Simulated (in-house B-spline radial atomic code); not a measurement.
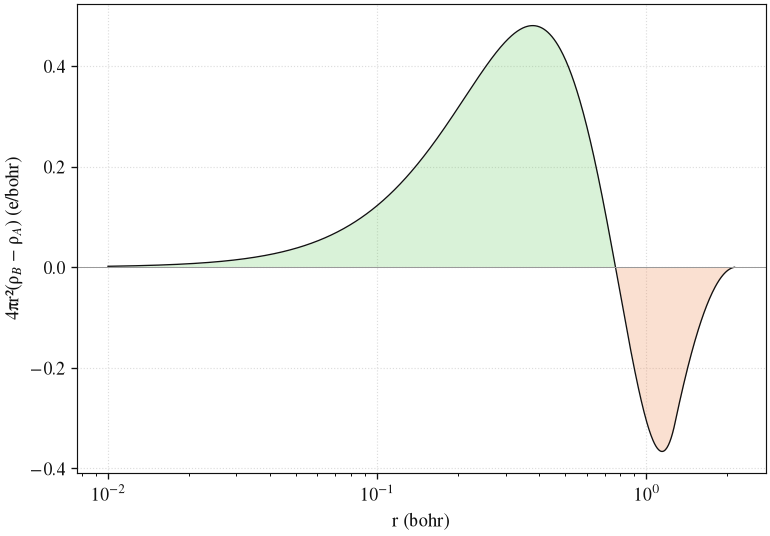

The He⁺ ion in 1s1 was computed in two surroundings: the hard spherical wall at 1.28 bohr; the hard spherical wall at 2.15 bohr. Theory: scalar-relativistic (spin-free one-electron X2C) PBE, spherical fractional occupations, Gaussian nucleus, hard spherical wall, basis-set limit (computed with an in-house B-spline radial code). Radial functions and radii carry no picture-change correction.

The plot shows the radial density of run B less that of run A; on the logarithmic r axis, areas aren't charges.

Assign A and B and describe the change of the density.

A is the hard spherical wall at 2.15 bohr; B is the hard spherical wall at 1.28 bohr. B holds 0.22 electrons more than A where the difference is positive (most at r = 0.38 bohr) and 0.22 electrons fewer where it is negative (most at r = 1.1 bohr), with no net change. The tighter surroundings push the outer density inwards. The energy of B less that of A is 16.5 eV.

Run times: of two timed runs behind this, the shorter took 0.06 s of wall time and the longer 0.09 s, on one thread (processor not recorded).
